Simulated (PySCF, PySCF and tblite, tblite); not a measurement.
# C5H6BrNS: telling isomers apart by computed NMR, part 4 of 4

PySCF and tblite. Atoms count from 0. Earlier steps stand in the parts before.

### Step 20. Averages, isomer A: properties at HF/pcSseg-1 in benzene

What the job is given:

```
{"job": {"study": "conf", "smiles": "CCc1cc(Br)ns1", "search": {"seed": 8279, "n_embed": 60, "ff_keep": 14, "window": 2.5, "nmax": 3, "temps": [250, 298.15, 350], "t_ref": 298.15, "order": 0.002}, "level": {"nmr": {"xc": "HF", "basis": "pcSseg-1", "solvent": "benzene"}, "alter": {"geometry": "GFN1-xTB"}, "change": "HF/pcSseg-1; solvent benzene; GFN1-xTB geometries"}, "kind": "conf"}, "charge": 0, "multiplicity": 1}
C     -2.008711     0.479723    -0.557728
C     -1.197262    -0.346589     0.445941
C      0.249448    -0.375169     0.073096
C      1.307311     0.172614     0.733375
C      2.500603    -0.065714     0.010052
Br     4.208690     0.520440     0.577487
N      2.394278    -0.724626    -1.102074
S      0.799237    -1.128567    -1.378057
H     -1.915688     0.054026    -1.557067
H     -1.645567     1.507250    -0.582782
H     -3.060406     0.484774    -0.272307
H     -1.591489    -1.367791     0.471277
H     -1.303431     0.082105     1.447138
H      1.262308     0.707050     1.669484
```

Output:

```text
conformer  sym    E(xTB)   E(DFT)   G(298.15 K)  weight  dipole/D
    1     C1      0.000    0.000    0.000   1.0000    4.828

mean shielding (ppm) by class
class atoms           250 K   298.15 K      350 K
  0 C  0            171.772    171.772    171.772
  1 C  1            168.646    168.646    168.646
  2 C  2             -1.357     -1.357     -1.357
  3 C  3             68.303     68.303     68.303
  4 C  4             26.388     26.388     26.388
  5 Br 5           2162.112   2162.112   2162.112
  6 N  6            -86.883    -86.883    -86.883
  7 S  7            144.204    144.204    144.204
  8 H  8,9,10        30.637     30.637     30.637
  9 H  11,12         29.145     29.145     29.145
 10 H  13            25.067     25.067     25.067
```

It took 17 s on 1 thread of AMD EPYC 7R43, shared host. This counts the runs that the step sums up.

Against the first level, at 298 K (shieldings, ppm; largest changes first):

```tsv
atoms	PBE0/pcSseg-1	HF/pcSseg-1 in benzene	change
Br5	1982	2162	+180
S7	106	144	+39
N6	-63.1	-86.9	-23.7
C3	58.9	68.3	+9.4
C1	159.9	168.6	+8.7
C0	164.3	171.8	+7.5
C4	28.6	26.4	-2.2
C2	0.0	-1.4	-1.4
H11, H12	28.73	29.14	+0.41
H13	24.76	25.07	+0.31
```

Weights: from PBE0/pcSseg-1 energies 1: 100 %; from HF/pcSseg-1 in benzene energies 1: 100 % (with a dispersion term where the level has one and the same thermal terms, so they don't follow from the SCF energies alone). Times: 38 s and 17 s.

### Step 21. Assigning the signals

What the job is given:

```
{"job": {"study": "set", "relation": "regioisomers", "members": [{"smiles": "[CH3:1][CH2:2][c:3]1[cH:4][c:5]([Br:6])[n:7][s:8]1"}, {"smiles": "[CH3:1][CH2:2][c:3]1[cH:4][c:5]([Br:6])[s:7][n:8]1"}, {"smiles": "[CH3:1][CH2:2][c:3]1[n:4][s:5][cH:6][c:7]1[Br:8]"}, {"smiles": "[CH3:1][CH2:2][c:3]1[cH:4][s:5][n:6][c:7]1[Br:8]"}, {"smiles": "[CH3:1][CH2:2][c:3]1[s:4][n:5][cH:6][c:7]1[Br:8]"}], "charge": 0, "search": {"seed": 8279, "n_embed": 60, "ff_keep": 14, "window": 2.5, "nmax": 3, "temps": [250, 298.15, 350], "t_ref": 298.15, "order": 0.002}, "level": {"nmr": {"xc": "PBE0", "basis": "pcSseg-1"}}, "dp4": {"C": [2.0, 10], "H": [0.2, 10]}, "second_levels": [{"nmr": {"xc": "HF", "basis": "pcSseg-1", "solvent": "benzene"}, "wide": true, "alter": {"geometry": "GFN1-xTB"}, "change": "HF/pcSseg-1; solvent benzene; GFN1-xTB geometries"}], "kind": "set"}, "charge": 0, "multiplicity": 1}
C     -2.006467     0.477416    -0.559382
C     -1.197368    -0.345830     0.444558
C      0.244780    -0.366679     0.084065
C      1.311563     0.176976     0.741976
C      2.493801    -0.066761     0.012092
Br     4.194400     0.511937     0.566148
N      2.373648    -0.728756    -1.103434
S      0.815863    -1.117848    -1.369626
H     -1.917574     0.052762    -1.556737
H     -1.646844     1.503466    -0.586158
H     -3.055758     0.485261    -0.276901
H     -1.581829    -1.368809     0.462296
H     -1.305066     0.077239     1.445230
H      1.276173     0.709153     1.673707
```

Output:

```text
isomer  G rel   conformers  SMILES
A     0.695      1   CCc1cc(Br)ns1
B     2.419      1   CCc1cc(Br)sn1
C     0.000      2   CCc1nscc1Br
D     0.566      2   CCc1csnc1Br
E     0.838      1   CCc1sncc1Br

signals of isomer A at the second level: probabilities [0.9972, 0.0, 0.0, 0.0, 0.0028]
```

The 5 candidates (regioisomers), with energies and dipoles from their ensembles above, at 298 K; shieldings at PBE0/pcSseg-1:

```tsv
isomer	SMILES	conformers	ΔE	ΔG	μ rms (D)
A	CCc1cc(Br)ns1	1	0.64	0.69	3.91
B	CCc1cc(Br)sn1	1	2.31	2.42	1.86
C	CCc1nscc1Br	2	0.00	0.00	0.99
D	CCc1csnc1Br	2	0.39	0.57	3.29
E	CCc1sncc1Br	1	0.62	0.84	2.22
```

Energies in kcal/mol.

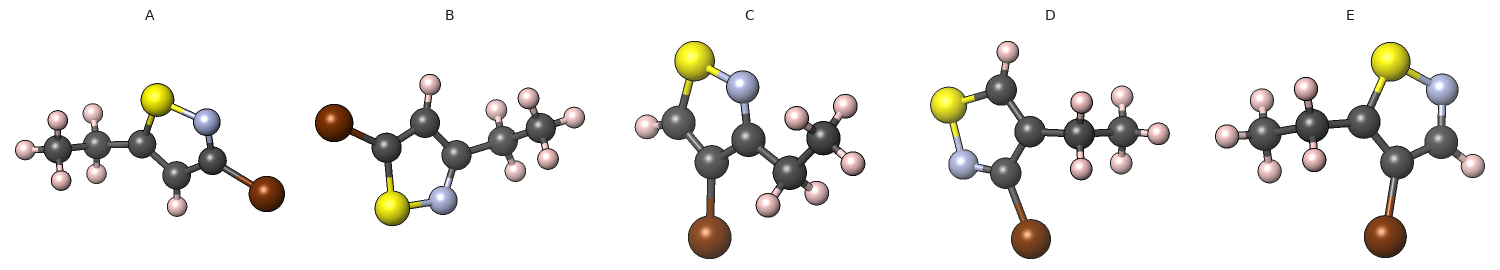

The leading conformer of each candidate.

The signals of isomer A, computed at a second level (HF/pcSseg-1 in benzene on GFN1-xTB geometries), stand in for a spectrum. The test takes 5 C values, 6 H values (hydrogens on carbon alone). Each candidate's shieldings are matched to them as sorted lists by a straight-line fit, or by a shift alone where signals are few or close (slope 1; a small slope inflates the errors), and the errors are weighed by Student-t tails (C: width 2.0 ppm, H: width 0.2 ppm).

```tsv
candidate	C slope	C mean error	C largest	H slope	H mean error	H largest	P(C)	P(H)	P(all)
A	0.94	2.5	6.4	1.01	0.06	0.09	99.8	19.5	99.7
B	0.93	7.8	11.2	1.06	0.04	0.06	0.0	35.0	0.0
C	0.91	7.3	13.1	1.23	0.11	0.16	0.0	4.2	0.0
D	0.88	13.3	32.8	1.21	0.10	0.15	0.0	5.1	0.0
E	0.94	4.2	7.9	1.26	0.04	0.06	0.2	36.3	0.3
```

Errors in ppm, probabilities in per cent.

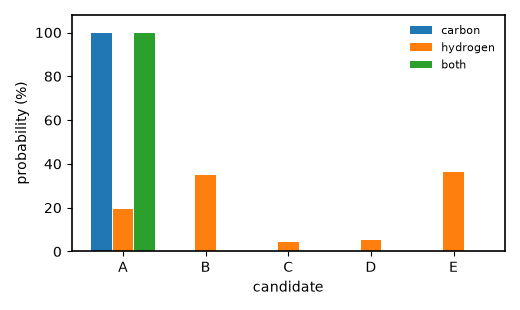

Probabilities for the signals of isomer A.

### Step 22. Outcome

This closing draws on all 4 parts.

```
                                                    quantity                                                 value
                                        conformers, isomer A  1; the first in weight is no. 1 (C1), 100 % at 298 K
                           root-mean-square dipole, isomer A                                                3.91 D
               averaged 13C shifts, isomer A (PBE0/pcSseg-1)                   186.9, 158.3, 128.0, 27.0, 22.6 ppm
                averaged 1H shifts, isomer A (PBE0/pcSseg-1)                                  6.96, 2.99, 1.35 ppm
                                        conformers, isomer B  1; the first in weight is no. 1 (C1), 100 % at 298 K
                           root-mean-square dipole, isomer B                                                1.86 D
               averaged 13C shifts, isomer B (PBE0/pcSseg-1)                   176.3, 167.4, 130.4, 32.2, 18.3 ppm
                averaged 1H shifts, isomer B (PBE0/pcSseg-1)                                  7.19, 2.96, 1.29 ppm
                                        conformers, isomer C   2; the first in weight is no. 2 (Cs), 56 % at 298 K
                           root-mean-square dipole, isomer C                                                0.99 D
               averaged 13C shifts, isomer C (PBE0/pcSseg-1)                   173.2, 156.6, 129.3, 29.6, 14.0 ppm
                averaged 1H shifts, isomer C (PBE0/pcSseg-1)                                  8.35, 3.02, 1.48 ppm
                                        conformers, isomer D   2; the first in weight is no. 1 (C1), 63 % at 298 K
                           root-mean-square dipole, isomer D                                                3.29 D
               averaged 13C shifts, isomer D (PBE0/pcSseg-1)                   160.1, 153.6, 145.3, 25.8, 16.7 ppm
                averaged 1H shifts, isomer D (PBE0/pcSseg-1)                                  8.10, 2.89, 1.36 ppm
                                        conformers, isomer E  1; the first in weight is no. 1 (C1), 100 % at 298 K
                           root-mean-square dipole, isomer E                                                2.22 D
               averaged 13C shifts, isomer E (PBE0/pcSseg-1)                   178.7, 161.7, 127.1, 25.0, 19.5 ppm
                averaged 1H shifts, isomer E (PBE0/pcSseg-1)                                  8.28, 3.03, 1.26 ppm
                                       lowest in free energy                                              isomer C
signals of A (HF/pcSseg-1 in benzene on GFN1-xTB geometries)                                     best fit A, 100 %
```

The search found one conformer for isomer A in the window, so the averages are its own values. Spin-orbit coupling is left out, which matters at and beside the heavy atoms. The search found one conformer for isomer B in the window, so the averages are its own values. At 298 K conformer 2 holds 56 % of the ensemble for isomer C (59 % at 250 K, 54 % at 350 K). xTB puts no. 1 lowest, DFT no. 2. Among conformers of isomer C over 5 %, C0 differs by 4.0 ppm, while the average moves by 0.2 ppm from 250 to 350 K. At 298 K conformer 1 holds 63 % of the ensemble for isomer D (62 % at 250 K, 63 % at 350 K). Among conformers of isomer D over 5 %, C0 differs by 5.1 ppm, while the average moves by 0.0 ppm from 250 to 350 K. The search found one conformer for isomer E in the window, so the averages are its own values. Going from PBE0/pcSseg-1 to HF/pcSseg-1 in benzene moves Br5 of isomer A most, by 180 ppm of raw shielding (the geometries differ too). The test names the right isomer, A, with 100 %. The stand-in spectrum is computed, so it shares conformers and some errors with the candidates; a measured one would test harder.
